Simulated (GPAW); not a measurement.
# Magnetic state of 1 ML Cr on Cu(111), fcc site, 1 substrate layers from several starts

A self-consistent run ends on one state, which hangs on the start. Several orders of 1 ML Cr on Cu(111), fcc site, 1 substrate layers are started in GPAW and their energies compared.

Program: GPAW 26.7.0. Level of theory: LDA; plane waves with GPAW's PAW setups, scalar-relativistic. Results are calculated unless marked as measured.

## (1) Set-up

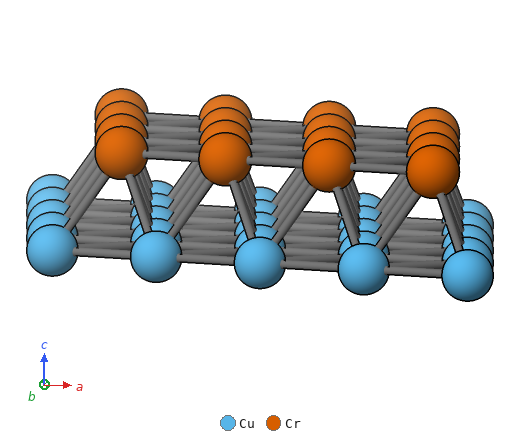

The cell as given, nearly edge on (copper blue, chromium orange). 4×4×1 cells are drawn. Some periodic images of atoms are drawn too.

The cell holds 2 atoms: 1 Cu and 1 Cr. Cell: a = 2.556 Å, b = 2.556 Å, c = 16.089 Å, α = 90.0°, β = 90.0°, γ = 120.0°. pseudomorphic film on the substrate's lattice, hard-sphere layer spacings, unrelaxed, 14 A of vacuum. Vacuum lies along c.

The settings of this session are not all sound (see the inputs), so it shows what such settings give, not the properties of the crystal.

## (2) Run 1 (ferro +)

The parallel start comes first: it fits the smallest cell, keeps the most symmetry and shows whether parallel moments form.

order1.py

```python
import json
import numpy as np
from ase import Atoms
from ase.parallel import paropen, parprint
from gpaw import GPAW

atoms = Atoms(['Cu', 'Cr'],
    cell=[[2.556191, 0.0, 0.0],
         [-1.278096, 2.213726, 0.0],
         [0.0, 0.0, 16.089453]],
    scaled_positions=[[0.0, 0.0, 0.435068],
         [0.666667, 0.333333, 0.564932]],
    pbc=True,
    magmoms=[0.0, 2.5])
atoms.calc = GPAW(mode={'name': 'pw', 'ecut': 550},
    xc='LDA',
    kpts={'size': (12, 12, 1), 'gamma': True},
    occupations={'name': 'fermi-dirac', 'width': 0.05},
    convergence={'density': 0.001, 'energy': 1e-05},
    maxiter=200,
    symmetry={'tolerance': 1e-4},
    txt='order1.txt')
e = atoms.get_potential_energy(force_consistent=True)
res = {'free_energy': e, 'energy_sigma0': atoms.get_potential_energy(), 'fermi_energy': atoms.calc.get_fermi_level()}
res['moments'] = atoms.get_magnetic_moments().tolist()
res['total'] = atoms.get_magnetic_moment()
parprint('site moments (muB):', np.round(res['moments'], 3))
parprint(f"total moment: {res['total']:.3f} muB")
parprint(f'free energy: {e:.6f} eV')
atoms.calc.write('order1.gpw')
with paropen('results.json', 'w') as f:
    json.dump(res, f)
```

Run with:

```
OMP_NUM_THREADS=1 mpirun -n 2 gpaw python order1.py > order1.log
```

Numbers of over 12 decimals in the logs are rounded to 6 here.

The log of the run:

```text
site moments (muB): [-0.  0.]
total moment: -0.000 muB
free energy: -12.645766 eV

--- order1.txt ---
Input parameters:
  mode=PW(ecut=550),
  convergence={'density': 0.001, 'energy': 1e-05},
  kpts=MonkhorstPack(size=(12, 12, 1), gamma=True),
  maxiter=200,
  occupations=Occupations(name='fermi-dirac', width=0.05),
  symmetry=Symmetry(tolerance=0.0001),
  xc=XC(name='LDA')

Diagonalizing LCAO Hamiltonian
Converting LCAO to pw mode

           Cr

       Cu

Atoms  # Å, Bohr magnetons
|   | symbol |        x |        y |        z |    initial magnetic moments |
|---|--------|----------|----------|----------|-----------------------------|
| 0 |     Cu | 0.000000 | 0.000000 | 7.000006 | ( 0.0000,  0.0000,  0.0000) |
| 1 |     Cr | 1.278097 | 0.737908 | 9.089447 | ( 0.0000,  0.0000,  2.5000) |

Unit cell  # Å
| periodic |         x |        y |         z |   lengths |     angles |
|----------|-----------|----------|-----------|-----------|------------|
|      yes |  2.556191 | 0.000000 |  0.000000 |  2.556191 |  90.000000 |
|      yes | -1.278096 | 2.213726 |  0.000000 |  2.556191 |  90.000000 |
|      yes |  0.000000 | 0.000000 | 16.089453 | 16.089453 | 120.000014 |

Number of symmetries: 6

BZ-sampling:
  Number of BZ points: 144
  Number of IBZ points: 19

  Monkhorst-Pack size: [12, 12, 1]
  Monkhorst-Pack shift: [0.041667, 0.041667, 0.0]

K-points  # in reciprocal-cell coordinates
|     |                                coordinates |     weight |
|-----|--------------------------------------------|------------|
|   0 | ( -0.00000000,  -0.00000000,   0.00000000) | 0.00694444 |
|   1 | (  0.08333333,  -0.00000000,   0.00000000) | 0.04166667 |
|   2 | (  0.16666667,  -0.08333333,   0.00000000) | 0.04166667 |
|   3 | (  0.16666667,  -0.00000000,   0.00000000) | 0.04166667 |
|   4 | (  0.25000000,  -0.08333333,   0.00000000) | 0.08333333 |
|   5 | (  0.25000000,  -0.00000000,   0.00000000) | 0.04166667 |
|   6 | (  0.33333333,  -0.16666667,   0.00000000) | 0.04166667 |
|   7 | (  0.33333333,  -0.08333333,   0.00000000) | 0.08333333 |
|   8 | (  0.33333333,  -0.00000000,   0.00000000) | 0.04166667 |
|   9 | (  0.33333333,   0.33333333,   0.00000000) | 0.01388889 |
| ... |                                            |            |
|  18 | (  0.50000000,   0.50000000,   0.00000000) | 0.02083333 |

Plane wave coefficients: 2715
Cutoff: 550.0 eV

Spin-components: 2 (collinear spins)
Bands:           16
Projectors:      12
Spin-degeneracy: 1
Datatype:        complex128

Parallelization:
  kpt:    2
  domain: 1
  band:   1

Density:
  Valence electrons: 17.0
  Components: 2
  Grid points: [14 14 90]
  Charge: 0.0  # |e|

Potential:
  Grid points: [14 14 90]

species:
  Cu:
    name:    Copper
    Z:       29.0
    valence: 11
    core:    18
    charge:  0.0  # [|e|]
    compensation charges:
      type: gauss
      rc: 0.33  # [Å]
      lmax: 2
    cutoffs:
      filter: 2.06  # [Å]
      core: 2.43  # [Å]
    projectors
    | kind |    occ | energy [eV] | rcut [Å] |
    |------|--------|-------------|----------|
    |   4s |  1.000 |      -4.857 |    1.164 |
    |   4p |  0.000 |      -0.783 |    1.164 |
    |   3d | 10.000 |      -5.324 |    1.058 |
    |    s |        |      22.354 |    1.164 |
    |    p |        |      26.429 |    1.164 |
    |    d |        |      21.887 |    1.058 |

    Using partial waves for Cu as LCAO basis

  Cr:
    name:    Chromium
    Z:       24.0
    valence: 6
    core:    18
    charge:  0.0  # [|e|]
    compensation charges:
      type: gauss
      rc: 0.35  # [Å]
      lmax: 2
    cutoffs:
      filter: 2.14  # [Å]
      core: 3.04  # [Å]
    projectors
    | kind |    occ | energy [eV] | rcut [Å] |
    |------|--------|-------------|----------|
    |   4s |  1.000 |      -4.191 |    1.164 |
    |   4p |  0.000 |      -1.079 |    1.217 |
    |   3d |  5.000 |      -3.128 |    1.111 |
    |    s |        |      23.021 |    1.164 |
    |    p |        |      26.132 |    1.217 |
    |    d |        |      24.083 |    1.111 |

    Using partial waves for Cr as LCAO basis

Reference energy: -73477.780409  # eV

eigensolver:
  PPCG
  Converge bands: occupied
  niter=2

density mixing:
  MSR1-Mixer
  Pratt-step length: 0.05
  Maximum mixing coefficient: 0.75
  Old densities: 10
  SVD Regularization: 0.005
  Good broyden scale: 1.0
  Trust region scale: 1.0
  Backstep threshold: 4.0
  History deletion threshold: 6.0
  Fourier metric: weight=20.0, sigma=0.015

occupation numbers:
  Fermi-Dirac:
    width: 0.0500  # eV

poisson solver:
  ecut: 4400.0  # eV

xc functional:
  name: None

convergence criteria:
- Maximum integral of absolute [dens]ity change: 0.001 electrons / valence electron
- Maximum [total energy] change in last 3 cyles: 1e-05 eV / valence electron
- Maximum integral of absolute [eigenst]ate change: 4e-08 eV^2 / valence electron
maximum number of iterations: 200

SCF iterations
|iter     |      energy | eigst |  dens |  magmom |
|---------|-------------|-------|-------|---------|
|iter:   1|       0s |  -27.010007 | +0.55 |       |  +2.4916|
|iter:   2|       1s |  -23.826227 | +0.40 | -0.14 |  +2.4058|
|iter:   3|       3s |  -15.602775 | -0.38 | -0.39 |  +2.3675|
|iter:   4|       4s |  -12.815908 | -0.55 | -0.63 |  +2.3056|
|iter:   5|       5s |  -12.684669 | -1.42 | -0.98 |  +2.2532|
|iter:   6|       6s |  -12.553060 | -1.21 | -1.01 |  +2.1000|
|iter:   7|       7s |  -12.519839 | -1.92 | -1.18 |  +2.0048|
|iter:   8|       8s |  -12.533191 | -2.27 | -1.33 |  +1.8545|
|iter:   9|       9s |  -12.546036 | -2.18 | -1.43 |  +1.6263|
|iter:  10|      11s |  -12.565441 | -2.51 | -1.66 |  +1.3406|
|iter:  11|      12s |  -12.573699 | -3.05 | -1.74 |  +1.2118|
|iter:  12|      13s |  -12.607613 | -2.50 | -1.82 |  +0.5754|
|iter:  13|      14s |  -12.610967 | -2.23 | -1.74 |  -0.3576|
|iter:  14|      15s |  -12.634895 | -2.52 | -1.57 |  +0.1391|
|iter:  15|      16s |  -12.611602 | -2.73 | -1.85 |  +0.6148|
|iter:  16|      17s |  -12.654036 | -2.17 | -1.83 |  +0.0031|
|iter:  17|      18s |  -12.637647 | -2.37 | -1.74 |  -0.0497|
|iter:  18|      19s |  -12.634549 | -3.30 | -2.03 |  -0.0775|
|iter:  19|      20s |  -12.634907 | -4.14 | -2.49 |  +0.0192|
|iter:  20|      21s |  -12.634883 | -4.62 | -3.02c|  -0.0090|
|iter:  21|      22s |  -12.634928c| -5.30 | -3.24c|  +0.0018|
|iter:  22|      23s |  -12.634920c| -5.78 | -3.69c|  -0.0013|
|iter:  23|      24s |  -12.634929c| -6.30 | -4.12c|  +0.0005|
|iter:  24|      25s |  -12.634926c| -6.55 | -4.62c|  -0.0001|
|iter:  25|      26s |  -12.634927c| -7.00 | -4.95c|  -0.0001|
|iter:  26|      27s |  -12.634927c| -7.24 | -5.21c|  -0.0000|
|iter:  27|      28s |  -12.634927c| -7.59c| -5.48c|  -0.0000|

Converged in 27 steps
Energy contributions relative to reference atoms: (reference = -73477.780409)

Energy contributions:
  Kinetic:         -32.503985
  Coulomb:          23.239002
  Zero:              0.083128
  External:          0.000000
  Xc:               -3.442234
  Entropy:          -0.021678
  Spinorbit:         0.000000
  ----------------------------
  Free energy:     -12.645766
  Extrapolated:    -12.634927

dipole moment: (-0.405576, -6.244550, -0.040297)  # |e|*Ang

Total magnetic moment: (0.000000, 0.000000, -0.000004)

Local magnetic moments
|        x |        y |         z |
|----------|----------|-----------|
| 0.000000 | 0.000000 | -0.000000 |  # Cu   0
| 0.000000 | 0.000000 |  0.000012 |  # Cr   1

Fermi level: -1.299
Eigenvalues  # (at kpt = [-0.000, -0.000, 0.000])
| band index |      eig [eV] | occ [0-1] |      eig [eV] | occ [0-1] |
|------------|---------------|-----------|---------------|-----------|
|          0 |        -8.666 |     1.000 |        -8.666 |     1.000 |
|        ... |               |           |               |           |
|          2 |        -4.174 |     1.000 |        -4.174 |     1.000 |
|          3 |        -4.174 |     1.000 |        -4.174 |     1.000 |
|          4 |        -3.915 |     1.000 |        -3.915 |     1.000 |
|          5 |        -3.492 |     1.000 |        -3.492 |     1.000 |
|          6 |        -3.492 |     1.000 |        -3.492 |     1.000 |
|          7 |        -2.193 |     1.000 |        -2.193 |     1.000 |
|          8 |        -1.365 |     0.790 |        -1.365 |     0.790 |
|          9 |        -1.365 |     0.790 |        -1.365 |     0.790 |
|         10 |        -1.015 |     0.003 |        -1.015 |     0.003 |
|         11 |         0.126 |     0.000 |         0.126 |     0.000 |
|         12 |         0.126 |     0.000 |         0.126 |     0.000 |
|         13 |         3.390 |     0.000 |         3.390 |     0.000 |
|         14 |         3.702 |     0.000 |         3.702 |     0.000 |
|         15 |         5.333 |     0.000 |         5.333 |     0.000 |

No gap
No difference between direct/indirect transitions
```

The job ended after 33 s (2 MPI ranks of Intel Xeon Platinum 8559C (Emerald Rapids), shared host; peak memory 0.43 GiB; 66 s of CPU time).

The spin moment in the augmentation sphere vanishes on all atoms.

Numbers from this step:

- final state: non-magnetic

After 27 cycles the seed has died away: no moment is left.

(Continued in part 2 of 2.)

[Logs and program files are shortened in this print: banners, set-up blocks, solver, clock and traceback lines can be left out without a mark of their own.]

[Logs are printed without paths, hosts, clocks, repeated set-up lines and the standing remarks that a program may print on its own settings, such as how far it seeks lower states.]

[Hosts, paths, dates, database ids (printed as entryN), source tags and the programs' standing remarks are cut or masked in the printed files.]

[Where a cell is said to come from a database of computed structures, the database is the Materials Project.]
